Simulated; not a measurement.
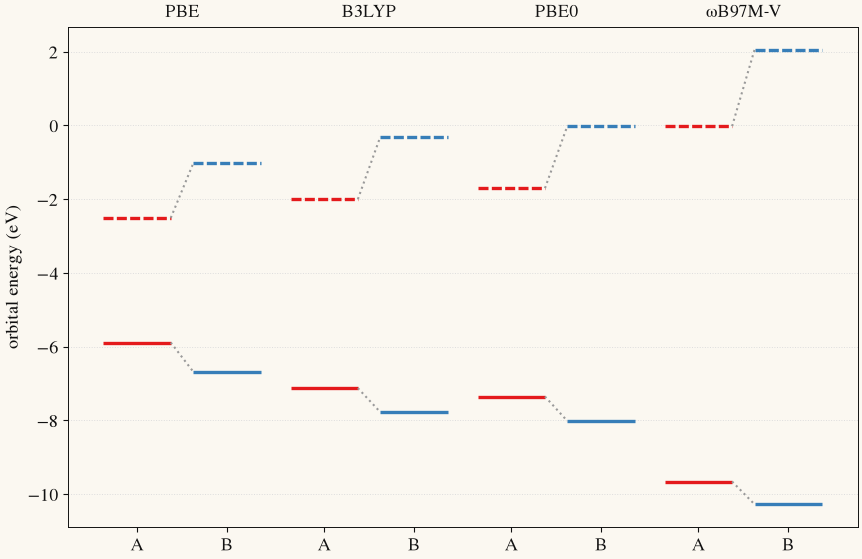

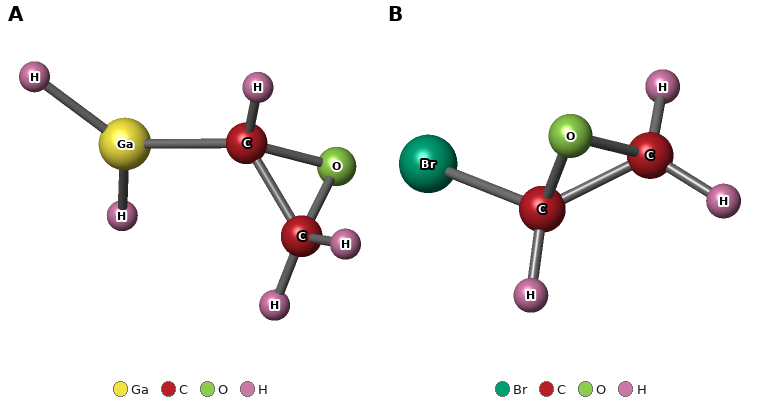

One change: A, C₂H₅GaO (SMILES [GaH2][C@H]1CO1), becomes B, C₂H₃BrO (SMILES Br[C@H]1CO1). GaH₂ on C is replaced by Br. HOMO (solid) and LUMO (dashed) computed in def2-TZVPP at PBE0-D4/def2-TZVP geometries, both minima by their frequencies, gas phase. Empty levels above zero depend strongly on the basis.

What does the change do to HOMO and LUMO?

PBE: the HOMO falls by 0.79 eV, the LUMO rises by 1.48 eV, and the separation goes from 3.38 to 5.65 eV. B3LYP: the HOMO falls by 0.65 eV, the LUMO rises by 1.69 eV, and the separation goes from 5.13 to 7.47 eV. PBE0: the HOMO falls by 0.67 eV, the LUMO rises by 1.69 eV, and the separation goes from 5.65 to 8.01 eV. ωB97M-V: the HOMO falls by 0.62 eV, the LUMO rises by 2.07 eV, and the separation goes from 9.64 to 12.33 eV.

Do the functionals agree on the effect?

They agree on the direction for both levels; the HOMO shift lies between −0.79 and −0.62 eV and the LUMO shift between 1.48 and 2.07 eV, while the separations themselves differ by up to 6.7 eV between functionals.
